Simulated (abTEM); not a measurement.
# Intensity of 100 against tilt in CaTiO₃

CaTiO₃, cubic, space group Pm3̄m (No. 221), a = 3.889 Å. A beam of 100 keV electrons is tilted in steps through the Bragg condition of 100 (1.0 on the axis, a tilt of 4.76 mrad), in a multislice simulation (abTEM) with the atoms at rest. It is also turned 46 mrad off the zone axis [001], so that at the Bragg condition 81 % or more of the intensity stays in the row of reflections through the direct beam and 100.

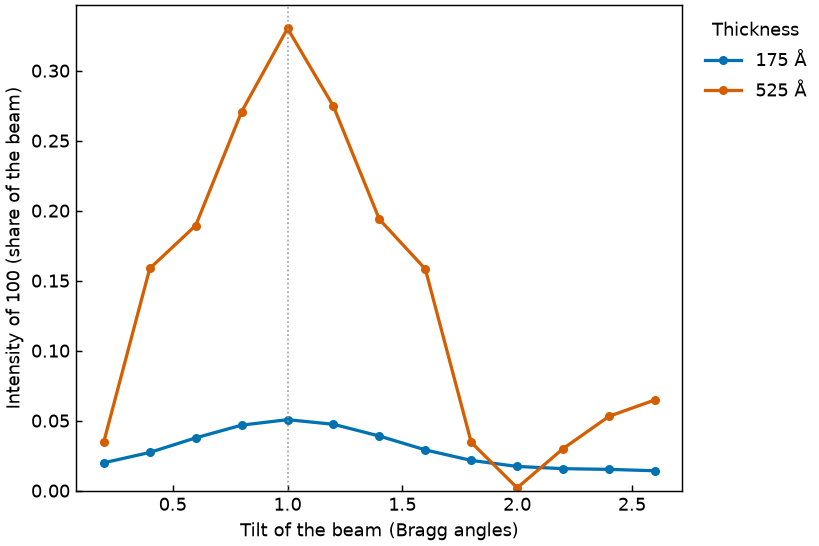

Behind 175 Å the curve is a single broad hump of 5.1 %. Behind 525 Å the highest value shown is 33 %, at the Bragg condition. The potential includes the change by bonding. With free atoms alone the curve for 525 Å would differ by up to 41 % of its highest value; such differences let electron diffraction measure bonding.

The run (abTEM, rocking curves, CaTiO3) took 14 s on 1 thread of Arm Neoverse V2, shared host.
